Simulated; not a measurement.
**What NaTaS3 (model cell, started as cubic perovskite with Ta in the octahedra) distorts into**

Wanted: the energy along a soft mode of NaTaS3 (model cell, started as cubic perovskite with Ta in the octahedra) and the structure at the end.

Program: an electronic-structure code. Level of theory: DFT PBE, scalar-relativistic, plane waves, PAW; PAW set soft_1. Results are calculated unless marked as measured.

The structure was built from a prototype and need not be the compound's stable phase.

### 1. Starting point

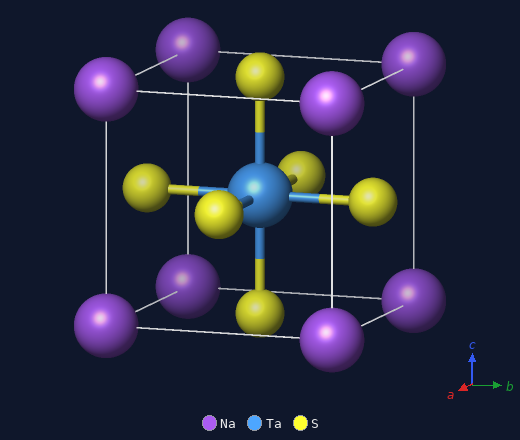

The starting structure, seen slightly off an axis (sodium purple, tantalum blue, sulfur yellow). Some periodic images of atoms are drawn too.

### 2. Response at finite wavevector

The cell comes from relaxations at this level that are not shown. Stability and thermal properties need the whole zone. Linear response on a 2×2×2 q mesh gives force constants as far as a supercell of that size would.

input.yaml

```yaml
crystal:
  lattice:
    - [4.8341712185, 0.0, 0.0]
    - [0.0, 4.8341712185, 0.0]
    - [0.0, 0.0, 4.8341712185]
  atoms:
    - { symbol: Na, position: [0.0, 0.0, 0.0] }
    - { symbol: Ta, position: [0.5, 0.5, 0.5] }
    - { symbol: S, position: [0.5, 0.5, 0.0] }
    - { symbol: S, position: [0.5, 0.0, 0.5] }
    - { symbol: S, position: [0.0, 0.5, 0.5] }
kpoints:
  mp_grid: { grid: [8, 8, 8] }
hamiltonian:
  xc: pbe
  pseudopotentials: { kind: paw, paw: { folder: soft_1 } }
scf:
  occupations: { method: methfessel_paxton, width: 0.2 }
output:
  eigenvalues: true
phonons:
  method: dfpt
  qmesh: [2, 2, 2]
  temperatures: { t_max: 1000, t_step: 50 }
  qpath:
    path:
      - [[0.0, 0.0, 0.0], [0.0, 0.5, 0.0], [0.5, 0.5, 0.0], [0.0, 0.0, 0.0], [0.5, 0.5, 0.5], [0.0, 0.5, 0.0]]
      - [[0.5, 0.5, 0.5], [0.5, 0.5, 0.0]]
    npoints: 10
```

Started as:

```sh
$ dft run input.yaml --threads 4 --pin off --max-ram 16384MiB --backend cpu --events-out ev --progress --plain --runs-dir out
```

Numbers of over 12 decimals in the logs are rounded to 6 here.

Output:

```text
Engine: dft, aarch64-unknown-linux-gnu
Pseudopotentials: kind: paw
Pseudopotential: Na, paw, valence charge 9, recommended cutoff 420 eV (normal), soft_1/Na.paw
Pseudopotential: Ta, paw, valence charge 13, recommended cutoff 420 eV (normal), soft_1/Ta.paw
Pseudopotential: S, paw, valence charge 6, recommended cutoff 420 eV (normal), soft_1/S.paw
Functional definition: PBE
  parameter kappa = 0.804
  parameter beta = 0.066725
  exchange = pbe_x(kappa = kappa, mu = beta*pi^2/3)
  correlation = pbe_c(beta = beta)
Crystal: 5 atoms, lattice volume = 112.971 Å³
Basis set: ecut = 420 eV, 2205 PW (Γ), exchange–correlation on 72×72×72 points (8 copies of the dense FFT grid, shifted against one another)
Bands: 25, of which v1, the nominal top of the filled ones, is band 20 counted from 1 (19 counted from 0)
Symmetry: 48 space group operations
k-points: 35 of 512
Non-local potential: Na, projectors of the file, l = 0: 3, l = 1: 2, l = 2: 1
Non-local potential: Ta, projectors of the file, l = 0: 3, l = 1: 2, l = 2: 2, l = 3: 1
Non-local potential: S, projectors of the file, l = 0: 2, l = 1: 2, l = 2: 1
PAW form: soft (Blöchl's): semilocal exchange-correlation on the pseudo side does not see the compensation charge
PAW one-centre angular grid: Na, 110 points (default); XC on 64 Gauss nodes
PAW one-centre angular grid: Ta, 590 points (default); XC on 64 Gauss nodes
PAW one-centre angular grid: S, 110 points (default); XC on 64 Gauss nodes
Initial density: superposition of atomic densities (chi_scale 0.1, normalization cell, long waves kept (reshape's long-wave potential 0.00 eV rms))
Initial wavefunctions: pseudopotential atomic-orbital guess
Functional: x = pbe(κ = 0.804, μ = 0.219515), c = pbe(β = 0.066725)
SCF iter   1: F=—  HF=-14130.505119 eV  |F-HF|=—  |Δ(HF+E_count)|=         —  Δρ=3.73e-2  dr2=1.08e0  ethr=3.10e-3  ⟨swp⟩=6.2  Hψ=4262  notcnv=0
preconditioner: auto → Kerker (q_TF=auto, 2.295 Å⁻¹)  [metal: Δε(μ)=0.115 eV  Ē_g=7.823 eV  σ=0.200 eV  W_gap=0.46  n_scr=26 (ndim 8)  ℏωp=17.1 eV  f_vac=0.000  D(μ)=1.11/eV (n_scr^D=6)]
SCF iter   2: F=—  HF=-14130.195179 eV  |F-HF|=—  |Δ(HF+E_count)|=   3.10e-1  S|Δr|=    0.00e0  Δρ=1.90e-2  dr2=3.47e-1  ethr=2.71e-3  ⟨swp⟩=2.0  Hψ=1536  notcnv=0  defer=11
SCF iter   3: F=—  HF=-14130.122754 eV  |F-HF|=—  |Δ(HF+E_count)|=   7.24e-2  S|Δr|=    0.00e0  Δρ=4.85e-3  dr2=3.42e-2  ethr=8.67e-4  ⟨swp⟩=2.0  Hψ=1202  notcnv=0  defer=11
SCF iter   4: F=—  HF=-14130.127706 eV  |F-HF|=—  |Δ(HF+E_count)|=   4.95e-3  S|Δr|=    0.00e0  Δρ=1.45e-3  dr2=2.61e-3  ethr=8.56e-5  ⟨swp⟩=2.1  Hψ=1323  notcnv=0  defer=11
SCF iter   5: F=—  HF=-14130.130388 eV  |F-HF|=—  |Δ(HF+E_count)|=   2.68e-3  S|Δr|=    0.00e0  Δρ=3.57e-4  dr2=4.96e-4  ethr=6.53e-6  ⟨swp⟩=2.1  Hψ=1162  notcnv=0  defer=11
SCF iter   6: F=—  HF=-14130.130582 eV  |F-HF|=—  |Δ(HF+E_count)|=   1.94e-4  S|Δr|=    0.00e0  Δρ=1.38e-4  dr2=5.36e-5  ethr=1.24e-6  ⟨swp⟩=2.1  Hψ=1180  notcnv=0  defer=11
SCF iter   7: F=—  HF=-14130.130588 eV  |F-HF|=—  |Δ(HF+E_count)|=   6.01e-6  S|Δr|=    0.00e0  Δρ=6.02e-5  dr2=1.11e-5  ethr=1.34e-7  ⟨swp⟩=2.6  Hψ=1419  notcnv=0  defer=11
SCF iter   8: F=—  HF=-14130.130585 eV  |F-HF|=—  |Δ(HF+E_count)|=   3.25e-6  S|Δr|=    0.00e0  Δρ=1.43e-5  dr2=4.93e-7  ethr=2.77e-8  ⟨swp⟩=2.1  Hψ=1175  notcnv=0  defer=11
SCF iter   9: F=—  HF=-14130.130584 eV  |F-HF|=—  |Δ(HF+E_count)|=   4.51e-7  S|Δr|=    0.00e0  Δρ=4.53e-6  dr2=3.68e-8  ethr=1.23e-9  ⟨swp⟩=2.3  Hψ=1363  notcnv=0  defer=18
SCF iter  10: F=—  HF=-14130.130585 eV  |F-HF|=—  |Δ(HF+E_count)|=   6.46e-8  S|Δr|=    0.00e0  Δρ=1.05e-6  dr2=1.52e-9  ethr=9.21e-11  ⟨swp⟩=2.1  Hψ=1286  notcnv=0  defer=18
SCF iter  11: F=—  HF=-14130.130585 eV  |F-HF|=—  |Δ(HF+E_count)|=   2.80e-9  S|Δr|=    0.00e0  Δρ=1.45e-7  dr2=2.15e-11  ethr=3.80e-12  ⟨swp⟩=2.0  Hψ=1256  notcnv=0  defer=18
SCF iter  12: F=-14130.130585 eV  HF=-14130.130585 eV  |F-HF|=9.09e-12  |Δ(HF+E_count)|=  4.55e-11  S|Δr|=    0.00e0  Δρ=3.93e-8  dr2=1.36e-12  ethr=1.00e-12  ⟨swp⟩=10.8  Hψ=4685  notcnv=0
the search or the solves at the SCF's close seem to have found levels that the self-consistency loop had missed (the run counts 1). By its estimate they hold under 1e-12 electrons; where the run keeps them, the occupations were computed again with them
SCF 1 converged in 12 iterations: F = -14130.130585 eV  dr2 = 1.36e-12
  greatest PAW one-centre occupation: 0.999 electrons in one spin orbital (limit 2), on the Na atom at site 0 (counted from 0), in its partial waves of l = 0
Initial density: read from a saved state, or passed on in memory by an earlier SCF of this step, an earlier step, the calling program or the single point that the run made first
iter 1 solved again at ethr=1.78e-6 eV; its pass at ethr=3.10e-3 eV (dr2=7.12e-4 eV) is discarded
SCF iter   1: F=—  HF=-14130.130586 eV  |F-HF|=—  |Δ(HF+E_count)|=         —  Δρ=1.39e-6  dr2=1.59e-9  ethr=1.78e-6  ⟨swp⟩=3.1  Hψ=6642  notcnv=0
eigensolver tolerance schedule: the retry pair's looser diagonalisation over-reported the residual by 449049.79 of it (diagonalisation noise at an unbounded share of the residual, at the tolerance the schedule requests for it); recorded, not acted on — ethr = c·dr2/N_el stays at c = 1.0e-1
preconditioner: auto → LDOS  [metal: Δε(μ)=0.118 eV  Ē_g=7.767 eV  σ=0.200 eV  W_gap=0.47  n_scr=26 (ndim 8)  ℏωp=17.1 eV  f_vac=0.030  D(μ)=1.23/eV (n_scr^D=6)  β→1.0]
SCF iter   2: F=—  HF=-14130.130585 eV  |F-HF|=—  |Δ(HF+E_count)|=   1.80e-6  S|Δr|=    0.00e0  Δρ=1.80e-6  dr2=4.62e-9  ethr=3.97e-12  ⟨swp⟩=5.1  Hψ=2895  notcnv=0
SCF iter   3: F=—  HF=-14130.130585 eV  |F-HF|=—  |Δ(HF+E_count)|=   1.06e-9  S|Δr|=    0.00e0  Δρ=9.10e-7  dr2=8.35e-10  ethr=3.97e-12  ⟨swp⟩=2.0  Hψ=1531  notcnv=0
SCF iter   4: F=—  HF=-14130.130585 eV  |F-HF|=—  |Δ(HF+E_count)|=  7.82e-11  S|Δr|=    0.00e0  Δρ=6.07e-7  dr2=3.11e-10  ethr=2.09e-12  ⟨swp⟩=1.9  Hψ=916  notcnv=0
SCF iter   5: F=—  HF=-14130.130585 eV  |F-HF|=—  |Δ(HF+E_count)|=  3.46e-11  S|Δr|=    0.00e0  Δρ=3.99e-7  dr2=1.30e-10  ethr=1.00e-12  ⟨swp⟩=1.0  Hψ=875  notcnv=0
SCF iter   6: F=—  HF=-14130.130585 eV  |F-HF|=—  |Δ(HF+E_count)|=  9.09e-12  S|Δr|=    0.00e0  Δρ=2.53e-7  dr2=5.27e-11  ethr=1.00e-12  ⟨swp⟩=1.0  Hψ=875  notcnv=0
SCF iter   7: F=-14130.130585 eV  HF=-14130.130585 eV  |F-HF|=5.46e-12  |Δ(HF+E_count)|=  7.28e-12  S|Δr|=    0.00e0  Δρ=9.97e-8  dr2=8.11e-12  ethr=1.00e-12  ⟨swp⟩=2.1  Hψ=2149  notcnv=0
SCF 2 converged in 7 iterations: F = -14130.130585 eV  dr2 = 8.11e-12
phonons: the bands overlap, so this run is a metal and interpolates without the dipole-dipole term. If the crystal is really an insulator or semiconductor, its LO-TO splitting is missing
NSCF: frozen V_eff on 35 k-points
WARN: eigensolver did not converge in 13 slots of this pass, the one above among them; of largest residual over every band (k=11): 1 band(s) unlocked (lowest unlocked band 24, counted from 0; max residual 1.28e-3 eV among the unlocked bands, 1.28e-3 eV over every band); of lowest unlocked band (k=0): band 24
NSCF: frozen V_eff on 125 k-points
DFPT response loops at q = (0, 0, 0) (fractional): preconditioner auto → Kerker (q_TF=auto, 2.295 Å⁻¹) (partly filled bands, converged f_vac=0.030); β = 1.00, the filter's whole step (`scf.mixing.beta` (0.50) is not read by the response loops under this deck's `scf.mixing.preconditioner`; to damp them name `kerker` or `kerker_dos`, under which they read `scf.mixing.beta`, and type it under 1.00, their step now; both keys bind the ground state too); Broyden in place of MSR1
NSCF: frozen V_eff on 250 k-points
DFPT response loops at q = (0, 0, -0.5) (fractional): mixed as the last ones told, above
NSCF: frozen V_eff on 250 k-points
DFPT response loops at q = (0, -0.5, -0.5) (fractional): mixed as the last ones told, above
NSCF: frozen V_eff on 250 k-points
DFPT response loops at q = (-0.5, -0.5, -0.5) (fractional): mixed as the last ones told, above
SCF converged after 12 iterations
Stability not checked: this state was not tested for a lower state beside it, because cold or Methfessel-Paxton smearing, or corrected tetrahedra, fill the levels in a way that the test cannot read (fill_not_monotonic; see scf.lower_state_search)
Free energy (F): -14130.130585 eV
Harris-Foulkes:  -14130.130585 eV  (|F-HF|=9.09e-12)
Internal energy: -14130.136879 eV  (E = F + TS)
E sigma→0 (E₀):  -14130.132158 eV
Entropy (-TS):   0.006294 eV (1.259 meV/atom)
Fermi energy:    6.270319 eV
Step filling:    the computed levels leave a gap of 0.1177 eV = 0.6 smearing widths at the electron count; against every level under it full and every level over it empty, smearing changes F+E_penalty+E_count by +4.331 meV and its σ→0 estimate by +2.758 meV
--- Per-component energies (eV) ---
  E_band       = -476.856021
  E_kinetic    = 819.975954
  E_local      = -2982.133698  (includes V_loc(G=0)·N_el)
  E_nonlocal   = 370.341429
  E_hartree    = 1036.664397
  E_xc         = -624.027525
  E_vxc        = -527.962945  (∫ρ·V_xc dr)
  E_paw        = -10423.290732  (= ΣΔE_a)
  E_vpaw       = -230.405653  (= ΣTr[D̂ρ^β])
  E_aug_tail   = 0.000102  (compensation charges beyond the density's cutoff)
  E_ewald      = -2327.666806
  E_smearing   = 0.006294  (= −TS)
  E_closure    = 0.000000  (closes the sum)
  Σ components = -14130.130585   (vs F -14130.130585, Δ=0.00e0)
--- Band table (eV; the first three rows and the last of 35) ---
  k-point 0: bands = [... 16 lower, 5.0101, 5.5563, 5.5563, 5.5563, 5.6902, 5.6902, 5.6902, 8.1632, ... 1 higher]
  k-point 1: bands = [... 16 lower, 4.9384, 5.0039, 5.3839, 5.3839, 5.6982, 6.4487, 6.4487, 8.1700, ... 1 higher]
  k-point 2: bands = [... 16 lower, 4.2261, 4.7758, 5.3758, 5.3758, 5.7177, 7.4008, 7.4008, 8.1841, ... 1 higher]
  k-point 34: bands = [... 16 lower, 1.6717, 6.3422, 6.3422, 6.3422, 9.0123, 9.0429, 9.0429, 9.0429, ... 1 higher]
--- Phonons (Γ-DFPT): 4 representative perturbations + reference (Σ response iterations 12) ---
  ASR residual: 2.310e-5 → 0.000e0 eV/Å²; symmetrization residual: 6.220e-6 eV/Å²
  ASR residual per site (eV/Å²): 1.68e-5 1.39e-5 2.31e-5 2.31e-5 2.31e-5
  Γ frequencies (cm⁻¹): -41.34 -41.34 -41.34 -31.79 -31.79 -31.79 0.00 0.00 0.00 91.24 91.24 91.24 330.66 330.66 330.66
--- Phonons (arbitrary-q DFPT): 4 irreducible q on the 2×2×2 mesh ---
  q = [0.0000, 0.0000, 0.0000] (star 1, of the zone-centre solve; hermiticity 1.22e-6, symmetrization 3.36e-13): -41.34 -41.34 -41.34 -31.79 -31.79 -31.79 0.00 0.00 0.00 91.24 91.24 91.24 330.66 330.66 330.66
  q = [0.0000, 0.0000, -0.5000] (star 3, 9 solved perturbations in 975 linear systems a pass and spin channel, the states on 125 of 512 k-point pairs; hermiticity 5.06e-7, symmetrization 5.37e-13): -33.47 -33.47 -29.49 -29.49 42.72 65.09 65.09 117.27 123.83 141.25 141.25 193.97 324.90 324.90 432.52
  q = [0.0000, -0.5000, -0.5000] (star 3, 9 solved perturbations in 975 linear systems a pass and spin channel, the states on 125 of 512 k-point pairs; hermiticity 5.93e-7, symmetrization 5.70e-14): -108.35 -36.93 -25.89 -22.18 -22.18 123.50 123.50 139.10 139.10 175.87 182.63 182.63 208.09 318.98 467.47
  q = [-0.5000, -0.5000, -0.5000] (star 1, 4 solved perturbations in 350 linear systems a pass and spin channel, the states on 125 of 512 k-point pairs; hermiticity 6.42e-7, symmetrization 1.63e-13): -142.96 -142.96 -108.60 -108.60 -108.60 -19.21 -19.21 -19.21 166.54 166.54 166.54 205.01 205.01 205.01 493.02
  sum rule: each row above includes the acoustic sum rule's correction from the zone centre's row sums; it moved no ω² by more than (0.45 cm⁻¹)²
  mesh force constants: q→R imaginary residual 2.89e-18; ASR residual 2.310e-5 → 0.000e0 eV/Å²; symmetrization residual 1.243e-14 eV/Å²
  interpolated dispersion: 62 rows × 15 modes
  density of states and harmonic sums: on the 14×14×14 q-mesh, interpolated from the force constants of a 2×2×2 supercell (no non-analytic term)
  largest difference from the sums on the solved wave vectors: F 3.50e-1 eV, S 4.69e-4 and C_V 1.21e-4 eV/K
  zero-point energy: 0.118427 eV/cell   skipped modes (ω ≤ 0): 528, of them read as no rigid motion or as one in doubt: 525 (4.121e0 modes/cell left out, lowest -142.96 cm⁻¹)   left out of the sums: 2.75e-1 of the cell's modes: C_V's classical limit lies that fraction below 3 k_B per atom; for a crystal, a wire or a layer, F and S can be off by more, and a phonons.interpolated_qmesh denser along its periods is the remedy for the sampling
```

Elapsed: 3.6 min, on 4 threads of Arm Neoverse V1, shared host; peak memory 1.1 GiB; 14 min of CPU time.

Reading the cycles: dr2 is the Hartree energy of the density residual (eV), the measure of convergence; HF is the Harris–Foulkes estimate of the energy, which meets the free energy F at convergence.

Numbers from this step:

```yaml
volume_per_atom: 22.59 Å³
gap_on_the_k_mesh: 0 eV
sum_rule_residual_before_enforcement: 2.31e-5 eV/Å²
lowest_frequency_on_the_path: -143.0 cm⁻¹
point_group: m-3m
highest_frequency_on_the_path_or_at_a_solved_wavevector: 493.0 cm⁻¹
highest_optical_mode_at_the_zone_centre_no_lo_to_term: 330.7 cm⁻¹
lowest_optical_zone_centre_mode: -41.34 cm⁻¹
lowest_mode_on_the_q_mesh_acoustic_modes_at_gamma_apart: -143.0 cm⁻¹
```

Frequencies (cm⁻¹) solved at each irreducible wavevector; negative means imaginary. Frequencies by wavevector, by row:

```
q in reciprocal lattice units  star  mode 1  mode 2  mode 3  mode 4  mode 13  mode 14  mode 15
                        0 0 0     1   -41.3   -41.3   -41.3   -31.8    330.7    330.7    330.7
                     0 0 -0.5     3   -33.5   -33.5   -29.5   -29.5    324.9    324.9    432.5
                  0 -0.5 -0.5     3  -108.3   -36.9   -25.9   -22.2    208.1      319    467.5
               -0.5 -0.5 -0.5     1    -143    -143  -108.6  -108.6      205      205      493
```

Interpolated from a 2×2×2 q mesh. Phonon branches along the path, in cm⁻¹:

```
    point  branch 1  branch 2  branch 3  branch 4  branch 12  branch 13  branch 14  branch 15
        Γ       -41       -41       -41       -32         91        331        331        331
        X       -34       -34       -30       -30        194        325        325        432
        M      -108       -37       -26       -22        183        208        319        468
        Γ       -41       -41       -41       -32         91        331        331        331
        R      -143      -143      -109      -109        205        205        205        493
        X       -34       -34       -30       -30        194        325        325        432
jump to R      -143      -143      -109      -109        205        205        205        493
        M      -108       -37       -26       -22        183        208        319        468
```

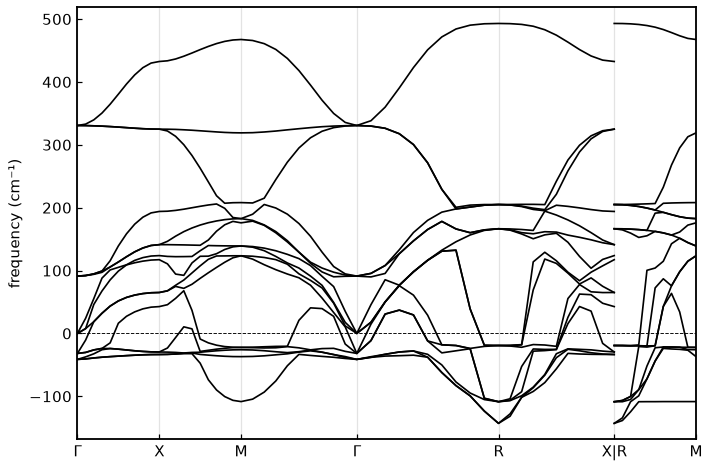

Phonon branches along the path.

Symmetry leaves 4 wavevectors to solve. The lowest mode among them, the acoustic zeros apart, lies at q = (-0.5, -0.5, -0.5) and is imaginary, 143.0i cm⁻¹, so the energy falls along it.

### 3. The mode frozen in, largest atomic shift 0 Å

The mode followed lies at q = (-0.5, -0.5, -0.5) with frequency 108.6i cm⁻¹ and is 3-fold degenerate, one of the unstable modes though not the softest. At small amplitude the distorted cell has space group no. 74 by a symmetry search on the positions. The undistorted cell that holds it gives the zero of energy on the same k mesh.

System of this step: NaTaS3 (model cell, started as cubic perovskite with Ta in the octahedra). It takes space group Pm-3m (No. 221, cubic). Conventional cell: a = 4.834 Å, b = 4.834 Å, c = 4.834 Å, α = 90.00°, β = 90.00°, γ = 90.00°. Nearest to Na lie 12 S at 3.42 Å. Ta has 6 S at 2.42 Å nearest. Nearest to S lie 2 Ta at 2.42 Å and 4 Na at 3.42 Å. Farther neighbours and most contacts between anions are not listed.

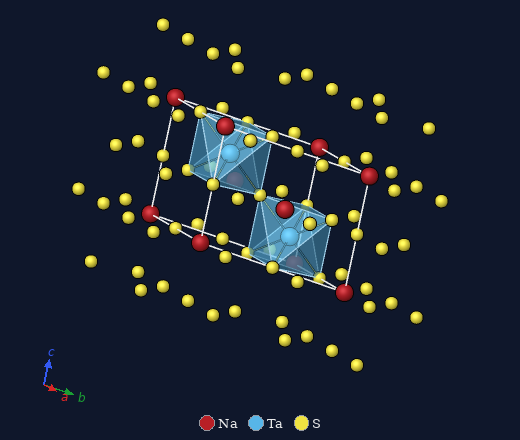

The cell of this step (sodium red, tantalum blue, sulfur yellow). Some periodic images of atoms are drawn too.

input.yaml, the sections that differ from step 2:

```yaml
crystal:
  lattice:
    - [4.8341712185, 4.8341712185, 0.0]
    - [4.8341712185, 0.0, 4.8341712185]
    - [4.8341712185, 0.0, -4.8341712185]
  atoms:
    - { symbol: Na, position: [0.0, 0.0, 0.0] }
    - { symbol: Na, position: [0.0, 0.5, 0.5] }
    - { symbol: Ta, position: [0.5, 0.25, 0.75] }
    - { symbol: Ta, position: [0.5, 0.75, 0.25] }
    - { symbol: S, position: [0.5, 0.0, 0.0] }
    - { symbol: S, position: [0.5, 0.5, 0.5] }
    - { symbol: S, position: [0.0, 0.5, 0.0] }
    - { symbol: S, position: [0.0, 0.0, 0.5] }
    - { symbol: S, position: [0.5, 0.0, 0.5] }
    - { symbol: S, position: [0.5, 0.5, 0.0] }
output:
  forces: true
  stress: true
  eigenvalues: true
# kpoints, hamiltonian, scf: as in step 2
# phonons: removed
```

Output:

```text
[...]
Crystal: 10 atoms, lattice volume = 225.942 Å³
Basis set: ecut = 420 eV, 4477 PW (Γ), exchange–correlation on 96×96×96 points (8 copies of the dense FFT grid, shifted against one another)
Bands: 50, of which v1, the nominal top of the filled ones, is band 40 counted from 1 (39 counted from 0)
Symmetry: 96 space group operations
[...]
k-points: 29 of 512
[...]
k-point 0: bands = [... 36 lower, 5.5507, 5.7241, 5.7241, 5.7241, 6.3279, 6.3279, 6.3279, 8.1995, ... 6 higher]
  k-point 1: bands = [... 36 lower, 5.3628, 6.1478, 6.1543, 6.1543, 6.2148, 6.2148, 6.2623, 8.4692, ... 6 higher]
  k-point 2: bands = [... 36 lower, 5.1689, 5.9272, 5.9272, 6.0848, 6.5826, 6.7411, 6.7411, 8.4640, ... 6 higher]
  k-point 28: bands = [... 36 lower, 4.5295, 4.5295, 5.5577, 5.5577, 7.4488, 7.4488, 8.5815, 8.5815, ... 6 higher]
[key lines of the parts left out:]
SCF converged after 9 iterations
Free energy (F): -28260.253658 eV
Fermi energy:    6.213875 eV
P = ⅓ Tr σ = -0.0812 GPa (-0.812 kbar)
```

Wall time 5.4 s (4 threads); peak memory 0.71 GiB.

This step gave:

| Quantity | Value |
| --- | --- |
| pressure | -0.08120 GPa |
| gap on the k-mesh | 0.01873 eV |
| energy from the undistorted cell | 0 meV/atom |

The run ends at a pressure of -0.08 GPa.

(Part 1 of 3 ends here.)

[Logs are printed without paths, hosts, clocks, repeated set-up lines and the standing remarks that a program may print on its own settings, such as how far it seeks lower states.]

[Hosts, paths, dates, database ids (printed as entryN), source tags and the programs' standing remarks are cut or masked in the printed files.]
